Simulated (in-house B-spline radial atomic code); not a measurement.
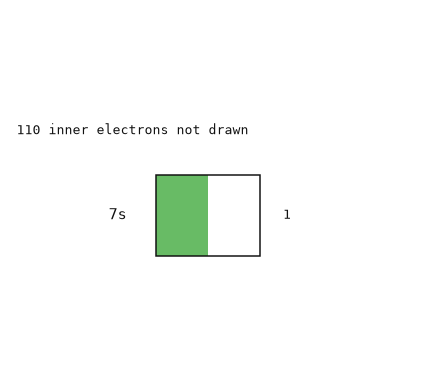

**Figure 1.** The outer shells as the input fills them: a box for each of the 2l + 1 orbitals, shaded by the share of the shell that is filled, with the electron count at the right.

**RPA and GW calculation, with input and output: Og⁷⁺**

- system: Og⁷⁺, configuration [Rn] 5f14 6d10 7s1.
- method: RPA, second-order and SOSEX correlation energies and G0W0 (contour deformation) on a scalar-relativistic (spin-free one-electron X2C) mean field, all electrons, B-spline basis (in-house B-spline radial atomic code)

## Input
```
Z = 118
electrons = 111.0
configuration = [Rn] 5f14 6d10 7s1
hamiltonian = x2c
method = pbeh
lmax = 9
exact_exchange_fraction = 0.4
rms_radius = 6.1351936736526005
spin_polarised = True
box_radius = 8.41
intervals = 65
```

The run was one of a batch that the task file lists, launched with:
```bash
python <driver script> task.json out
```

The program writes its results to a structured record and prints no log; tables and figures of this report are taken from that record.

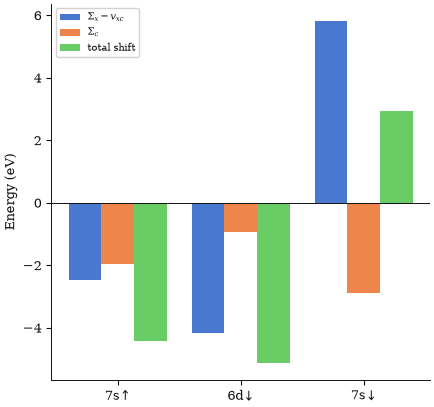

**Figure 2.** Parts of the G₀W₀ correction to each level for Og⁷⁺ ([Rn] 5f¹⁴ 6d¹⁰ 7s). All-electron spherical atom, scalar X2C, PBE with 40 % exact exchange start, no spin-orbit coupling, Breit or QED terms; computed with a B-spline radial code. The quasi-particle equation is solved at full frequency; levels of low quasi-particle weight Z are left out. Σ columns are in eV, and Σc holds an estimate for the angular momenta beyond the basis. G₀W₀ moves the highest occupied level, 7s↑, from −103.61 to −108.04 eV (renormalisation factor Z = 0.97). The empty level 7s↓ goes from −97.09 to −94.14 eV.

| Level | Mean field (eV) | Σx − vxc (eV) | Σc (eV) | Z | G₀W₀ (eV) |
| --- | --- | --- | --- | --- | --- |
| 7s↑ | −103.61 | −2.48 | −1.96 | 0.97 | −108.04 |
| 6d↓ | −116.92 | −4.18 | −0.94 | 0.96 | −122.04 |
| 7s↓ | −97.09 | 5.83 | −2.87 | 0.97 | −94.14 |

## Summary

```
                                                                   quantity                      value
                                                                    outcome                  converged
                                                    mean-field total energy       −54313.06194 hartree
                                     total energy with exact exchange alone       −54296.78409 hartree
                                                      exact exchange energy         −782.17288 hartree
RPA correlation, extrapolated in the angular momentum of the empty orbitals          −11.03732 hartree
                                                 RPA correlation, as summed          −10.65110 hartree
                                                   direct second-order term          −12.29460 hartree
                                                 second-order exchange term            2.95961 hartree
                                                                 SOSEX term            2.83482 hartree
                                                                   hardware  1 CPU thread, shared host
                                                                  wall time                       12 s
```

## Remarks

Caveats: configuration taken from the isoelectronic series; spin-orbit coupling, Breit and QED terms are absent.
